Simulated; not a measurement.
# The perfect (8,0) GaN nanotube, part 4 of 4

Wanted: the relaxed geometry and the bands of the (8,0) GaN nanotube.

DFT PBE, plane waves, PAW; relaxation of a wire's period (the session's first sound run).

So far, band gap (eV): step 3 (the perfect wire) 1.92; step 4 (relaxing the atoms, period over the relaxed period 0.96, k-mesh …) 1.99; step 5 (relaxing the atoms, period over the relaxed period 0.98, k-mesh …) 2.00.

## 6. Strain along the wire, period over the relaxed period 1.02, k-mesh 1×1×11

Level of this step: DFT PBE, plane waves, PAW; relaxation at a fixed period.

The period is set to 1.02 times the relaxed one and the atoms relax within it: strain changes bond lengths and angles, which shifts the bands against each other. Against the first PBE run of this kind, the mesh along the wire has 11 points against 15.

The cell differs from the one that the last finished run ended in (c 5.417 → 5.638 Å).

Input file input.yaml:

```yaml
crystal:
  lattice:
    - [14.96, 0.0, 0.0]
    - [0.0, 14.96, 0.0]
    - [0.0, 0.0, 5.638411817]
  atoms:
    - { symbol: Ga, position: [0.2267742, 0.499988892, 0.999068478] }
    - { symbol: Ga, position: [0.306775657, 0.693202127, 0.999075493] }
    - { symbol: Ga, position: [0.306775657, 0.306775657, 0.999075493] }
    - { symbol: Ga, position: [0.499988892, 0.773203585, 0.999068478] }
    - { symbol: Ga, position: [0.499988892, 0.2267742, 0.999068478] }
    - { symbol: Ga, position: [0.693202127, 0.693202127, 0.999075493] }
    - { symbol: Ga, position: [0.693202127, 0.306775657, 0.999075493] }
    - { symbol: Ga, position: [0.773203585, 0.499988892, 0.999068478] }
    - { symbol: "N", position: [0.217597323, 0.499988892, 0.334255385] }
    - { symbol: "N", position: [0.300265508, 0.699712277, 0.334266558] }
    - { symbol: "N", position: [0.300265508, 0.300265508, 0.334266558] }
    - { symbol: "N", position: [0.499988892, 0.782380462, 0.334255385] }
    - { symbol: "N", position: [0.499988892, 0.217597323, 0.334255385] }
    - { symbol: "N", position: [0.699712277, 0.699712277, 0.334266558] }
    - { symbol: "N", position: [0.699712277, 0.300265508, 0.334266558] }
    - { symbol: "N", position: [0.782380462, 0.499988892, 0.334255385] }
    - { symbol: Ga, position: [0.247554825, 0.604556441, 0.499071491] }
    - { symbol: Ga, position: [0.247554825, 0.395421343, 0.499071491] }
    - { symbol: Ga, position: [0.395421343, 0.752422959, 0.499071491] }
    - { symbol: Ga, position: [0.395421343, 0.247554825, 0.499071491] }
    - { symbol: Ga, position: [0.604556441, 0.752422959, 0.499071491] }
    - { symbol: Ga, position: [0.604556441, 0.247554825, 0.499071491] }
    - { symbol: Ga, position: [0.752422959, 0.604556441, 0.499071491] }
    - { symbol: Ga, position: [0.752422959, 0.395421343, 0.499071491] }
    - { symbol: "N", position: [0.239061663, 0.608069792, 0.834262218] }
    - { symbol: "N", position: [0.239061663, 0.391907992, 0.834262218] }
    - { symbol: "N", position: [0.391907992, 0.760916121, 0.834262218] }
    - { symbol: "N", position: [0.391907992, 0.239061663, 0.834262218] }
    - { symbol: "N", position: [0.608069792, 0.760916121, 0.834262218] }
    - { symbol: "N", position: [0.608069792, 0.239061663, 0.834262218] }
    - { symbol: "N", position: [0.760916121, 0.608069792, 0.834262218] }
    - { symbol: "N", position: [0.760916121, 0.391907992, 0.834262218] }
kpoints:
  mp_grid: { grid: [1, 1, 11] }
  band_path: { path: ["Γ", Z], npoints: 90 }
scf:
  occupations: { method: fermi_dirac, width: 0.05 }
hamiltonian:
  xc: pbe
relax:
  max_steps: 40
  f_tol: 0.02
output:
  stress: true
```

Started as:

```console
$ dft run input.yaml --threads 4 --pin off --max-ram 16384MiB --backend cpu --events-out ev --progress --plain --runs-dir out
```

Numbers of over 12 decimals in the logs are rounded to 6 here.

The program printed:

```text
[...]
Crystal: 32 atoms, lattice volume = 1261.886 Å³
Basis set: ecut = 420 eV, 24703 PW (Γ), exchange–correlation on 200×200×80 points (8 copies of the dense FFT grid, shifted against one another)
Bands: 176, of which v1, the nominal top of the filled ones, is band 144 counted from 1 (143 counted from 0)
Symmetry: 8 space group operations
[...]
- { symbol: Ga, position: [0.603738, 0.249533, 0.500989] }
    - { symbol: Ga, position: [0.750445, 0.603738, 0.500989] }
    - { symbol: Ga, position: [0.750445, 0.396240, 0.500989] }
[...]
- { symbol: N, position: [0.607067, 0.758493, 0.832345] }
    - { symbol: N, position: [0.607067, 0.241485, 0.832345] }
    - { symbol: N, position: [0.758493, 0.607067, 0.832345] }
    - { symbol: N, position: [0.758493, 0.392911, 0.832345] }
[key lines of the parts left out:]
SCF converged after 3 iterations
Free energy (F): -66673.180946 eV
Fermi energy:    -0.172483 eV
P = ⅓ Tr σ = -0.7761 GPa (-7.761 kbar)
```

Elapsed: 10 min, on 4 threads of Arm Neoverse V1, shared host; peak memory 12 GiB; 42 min of CPU time.

Step by step:

```tsv
step	energy less that of the first step (eV)	largest force component (eV/Å)
1	0.0000	0.2683
2	-0.0524	0.1826
3	-0.0759	0.0114
4	-0.0759	0.0114
```

Forces are held to the 8 operations that the run works with; a distortion that breaks them can't arise in this run.

The atoms that moved most (Å):

```tsv
atom	dx	dy	dz	length
N16	-0.039	0.000	-0.011	0.041
N12	0.000	-0.039	-0.011	0.041
N9	0.039	0.000	-0.011	0.041
N13	0.000	0.039	-0.011	0.041
N26	0.036	0.015	-0.011	0.041
N28	0.015	0.036	-0.011	0.041
N25	0.036	-0.015	-0.011	0.041
N30	-0.015	0.036	-0.011	0.041
```

The relaxed structure:

```xyz
32
Lattice="14.9600 0.0000 0.0000 0.0000 14.9600 0.0000 0.0000 0.0000 5.6384" Properties=species:S:1:pos:R:3
Ga    3.4246    7.4798    5.6440
Ga    4.6120   10.3477    5.6440
Ga    4.6120    4.6120    5.6440
Ga    7.4798   11.5351    5.6440
Ga    7.4798    3.4246    5.6440
Ga   10.3477   10.3477    5.6440
Ga   10.3477    4.6120    5.6440
Ga   11.5351    7.4798    5.6440
N     3.2945    7.4798    1.8739
N     4.5197   10.4400    1.8739
N     4.5197    4.5197    1.8739
N     7.4798   11.6651    1.8739
N     7.4798    3.2945    1.8739
N    10.4400   10.4400    1.8739
N    10.4400    4.5197    1.8739
N    11.6651    7.4798    1.8739
Ga    3.7330    9.0319    2.8248
Ga    3.7330    5.9277    2.8248
Ga    5.9277   11.2267    2.8248
Ga    5.9277    3.7330    2.8248
Ga    9.0319   11.2267    2.8248
Ga    9.0319    3.7330    2.8248
Ga   11.2267    9.0319    2.8248
Ga   11.2267    5.9277    2.8248
N     3.6126    9.0817    4.6931
N     3.6126    5.8779    4.6931
N     5.8779   11.3471    4.6931
N     5.8779    3.6126    4.6931
N     9.0817   11.3471    4.6931
N     9.0817    3.6126    4.6931
N    11.3471    9.0817    4.6931
N    11.3471    5.8779    4.6931
```

Electronic bands along the path, in eV, zero at the Fermi level; v1 is the highest filled band, c1 the lowest empty one:

```tsv
point	v4	v3	v2	v1	c1	c2	c3	c4
Γ	-1.09	-1.09	-0.95	-0.95	0.86	1.70	1.70	2.68
Z	-1.44	-1.44	-1.19	-1.18	2.85	2.86	3.32	3.33
```

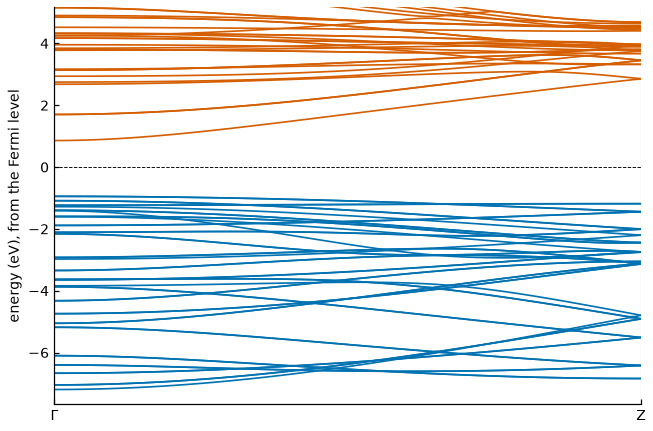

Electronic bands along the path; lines of filled and empty bands in two colours.

The gap is 1.81 eV, against 1.92 eV under PBE at the relaxed period.

## 7. At a strained period, period over the relaxed period 1.04, k-mesh 1×1×11

The period is set to 1.04 times the relaxed one and the atoms relax within it: strain changes bond lengths and angles, which shifts the bands against each other. Against the first PBE run of this kind, the mesh along the wire has 11 points against 15.

The cell differs from the one that the last finished run ended in (c 5.638 → 5.749 Å).

Edit input.yaml of step 6 so:

```diff
@@ -4,3 +4,3 @@
     - [0.0, 14.96, 0.0]
-    - [0.0, 0.0, 5.638411817]
+    - [0.0, 0.0, 5.7489689115]
   atoms:
```

The program printed:

```text
[...]
Crystal: 32 atoms, lattice volume = 1286.628 Å³
Basis set: ecut = 420 eV, 25159 PW (Γ), exchange–correlation on 200×200×80 points (8 copies of the dense FFT grid, shifted against one another)
Bands: 176, of which v1, the nominal top of the filled ones, is band 144 counted from 1 (143 counted from 0)
Symmetry: 8 space group operations
[...]
- { symbol: Ga, position: [0.603045, 0.251203, 0.502593] }
    - { symbol: Ga, position: [0.748775, 0.603045, 0.502593] }
    - { symbol: Ga, position: [0.748775, 0.396933, 0.502593] }
[...]
- { symbol: N, position: [0.606104, 0.756171, 0.830740] }
    - { symbol: N, position: [0.606104, 0.243807, 0.830740] }
    - { symbol: N, position: [0.756171, 0.606104, 0.830740] }
    - { symbol: N, position: [0.756171, 0.393874, 0.830740] }
[key lines of the parts left out:]
SCF converged after 7 iterations
Free energy (F): -66672.640750 eV
Fermi energy:    -0.289756 eV
P = ⅓ Tr σ = -1.5486 GPa (-15.486 kbar)
```

The job ended after 11 min (4 threads; peak memory 12 GiB).

Step by step:

```tsv
step	energy less that of the first step (eV)	largest force component (eV/Å)
1	0.0000	0.4390
2	-0.1796	0.3054
3	-0.2518	0.0285
4	-0.2532	0.0031
```

The run keeps the 8 symmetry operations that it works with, so distortions that break them were not tested.

The atoms that moved most (Å):

```tsv
atom	dx	dy	dz	length
N16	-0.077	0.000	-0.020	0.079
N12	0.000	-0.077	-0.020	0.079
N9	0.077	0.000	-0.020	0.079
N13	0.000	0.077	-0.020	0.079
N26	0.071	0.029	-0.020	0.079
N28	0.029	0.071	-0.020	0.079
N25	0.071	-0.029	-0.020	0.079
N30	-0.029	0.071	-0.020	0.079
```

Final coordinates:

```xyz
32
Lattice="14.9600 0.0000 0.0000 0.0000 14.9600 0.0000 0.0000 0.0000 5.7490" Properties=species:S:1:pos:R:3
Ga    3.4516    7.4798    5.7639
Ga    4.6311   10.3286    5.7639
Ga    4.6311    4.6311    5.7639
Ga    7.4798   11.5080    5.7639
Ga    7.4798    3.4516    5.7639
Ga   10.3286   10.3286    5.7639
Ga   10.3286    4.6311    5.7639
Ga   11.5080    7.4798    5.7639
N     3.3321    7.4798    1.9014
N     4.5463   10.4134    1.9014
N     4.5463    4.5463    1.9014
N     7.4798   11.6276    1.9014
N     7.4798    3.3321    1.9014
N    10.4134   10.4134    1.9014
N    10.4134    4.5463    1.9014
N    11.6276    7.4798    1.9014
Ga    3.7580    9.0216    2.8894
Ga    3.7580    5.9381    2.8894
Ga    5.9381   11.2017    2.8894
Ga    5.9381    3.7580    2.8894
Ga    9.0216   11.2017    2.8894
Ga    9.0216    3.7580    2.8894
Ga   11.2017    9.0216    2.8894
Ga   11.2017    5.9381    2.8894
N     3.6474    9.0673    4.7759
N     3.6474    5.8924    4.7759
N     5.8924   11.3123    4.7759
N     5.8924    3.6474    4.7759
N     9.0673   11.3123    4.7759
N     9.0673    3.6474    4.7759
N    11.3123    9.0673    4.7759
N    11.3123    5.8924    4.7759
```

The electronic bands at the labelled points (eV, zero at the Fermi level; v1 is the highest filled band, c1 the lowest empty one):

```tsv
point	v4	v3	v2	v1	c1	c2	c3	c4
Γ	-1.04	-1.03	-0.87	-0.87	0.79	1.62	1.62	2.64
Z	-1.35	-1.35	-1.10	-1.09	2.86	2.86	3.35	3.36
```

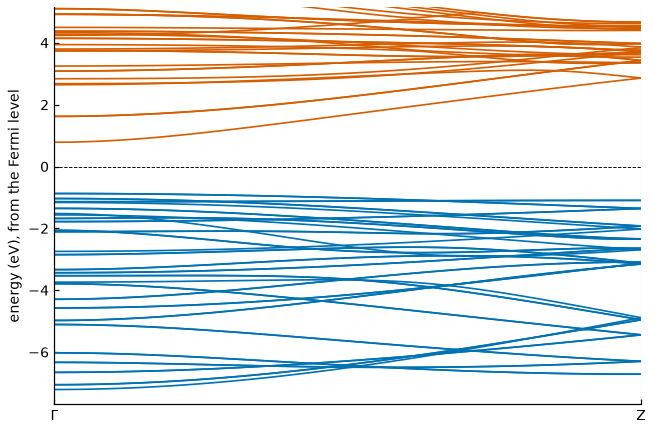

Electronic bands along the path; lines of filled and empty bands in two colours.

The gap is 1.66 eV, against 1.92 eV under PBE at the relaxed period.

## 8. Strain along the wire, period over the relaxed period 1.06, k-mesh 1×1×11

The period is set to 1.06 times the relaxed one and the atoms relax within it: strain changes bond lengths and angles, which shifts the bands against each other. Against the first PBE run of this kind, the mesh along the wire has 11 points against 15.

The cell differs from the one that the last finished run ended in (c 5.749 → 5.860 Å).

Edit input.yaml of step 7 so:

```diff
@@ -4,3 +4,3 @@
     - [0.0, 14.96, 0.0]
-    - [0.0, 0.0, 5.7489689115]
+    - [0.0, 0.0, 5.859526006]
   atoms:
```

The program printed:

```text
[...]
Crystal: 32 atoms, lattice volume = 1311.371 Å³
Basis set: ecut = 420 eV, 25615 PW (Γ), exchange–correlation on 200×200×80 points (8 copies of the dense FFT grid, shifted against one another)
Bands: 176, of which v1, the nominal top of the filled ones, is band 144 counted from 1 (143 counted from 0)
Symmetry: 8 space group operations
[...]
- { symbol: Ga, position: [0.602393, 0.252778, 0.503913] }
    - { symbol: Ga, position: [0.747200, 0.602393, 0.503913] }
    - { symbol: Ga, position: [0.747200, 0.397585, 0.503913] }
[...]
- { symbol: N, position: [0.605320, 0.754278, 0.829421] }
    - { symbol: N, position: [0.605320, 0.245700, 0.829421] }
    - { symbol: N, position: [0.754278, 0.605320, 0.829421] }
    - { symbol: N, position: [0.754278, 0.394658, 0.829421] }
[key lines of the parts left out:]
SCF converged after 7 iterations
Free energy (F): -66671.743308 eV
Fermi energy:    -0.423070 eV
P = ⅓ Tr σ = -2.3107 GPa (-23.107 kbar)
```

Elapsed: 11 min, on 4 threads; peak memory 12 GiB.

The electronic bands at the labelled points (eV, zero at the Fermi level; v1 is the highest filled band, c1 the lowest empty one):

```tsv
point	v4	v3	v2	v1	c1	c2	c3	c4
Γ	-0.97	-0.97	-0.79	-0.79	0.70	1.53	1.53	2.60
Z	-1.25	-1.25	-0.99	-0.99	2.86	2.87	3.36	3.37
```

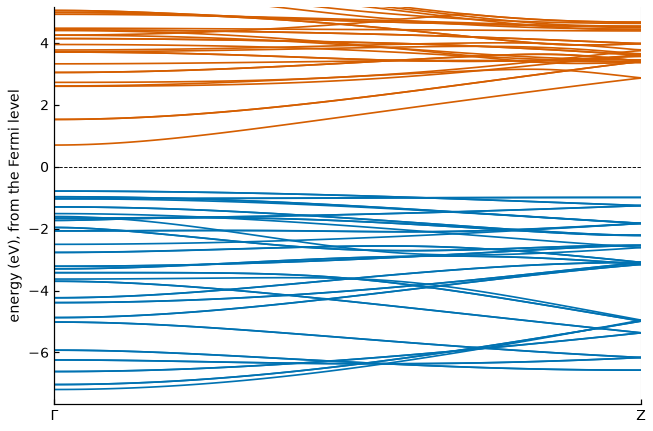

Electronic bands along the path; lines of filled and empty bands in two colours.

The gap is 1.49 eV, against 1.92 eV under PBE at the relaxed period.

## 9. Comparing the runs

Times are for 4 threads of Arm Neoverse V1, shared host. The series side by side:

```tsv
no.	period over the relaxed period	k-mesh	free energy less the lowest (eV)	pressure (GPa)	band gap (eV)	time	memory (GiB)
1	0.96	1×1×12	0.5163	1.467	1.986	10 min	11
2	0.98	1×1×12	0	0.7898	2.001	10 min	11
3	1.02	1×1×11	0.005133	-0.7761	1.805	10 min	12
4	1.04	1×1×11	0.5453	-1.549	1.659	11 min	12
5	1.06	1×1×11	1.443	-2.311	1.488	11 min	12
```

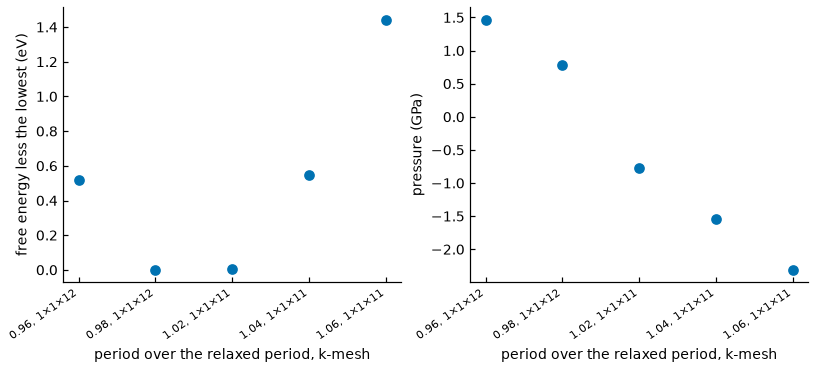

The series as plots.

## 10. Summary of results

| Quantity | Value |
| --- | --- |
| cell length, PBE | 5.528 Å |
| gap, PBE | 1.92 eV |
| gap, period scaled by 0.96 | 1.99 eV |
| gap, period scaled by 0.98 | 2.00 eV |
| gap, period scaled by 1.02 | 1.81 eV |
| gap, period scaled by 1.04 | 1.66 eV |
| gap, period scaled by 1.06 | 1.49 eV |

Under PBE the cell's length is 5.53 Å, and a gap of 1.92 eV makes it a semiconductor. Strain matters: under PBE the gap goes from 1.92 eV to 1.99 eV at 0.96 times the period, 2.00 eV at 0.98 times the period, 1.81 eV at 1.02 times the period, 1.66 eV at 1.04 times the period and 1.49 eV at 1.06 times the period.

[Logs are printed without paths, hosts, clocks, repeated set-up lines and the standing remarks that a program may print on its own settings, such as how far it seeks lower states.]

[Hosts, paths, dates, database ids (printed as entryN), source tags and the programs' standing remarks are cut or masked in the printed files.]
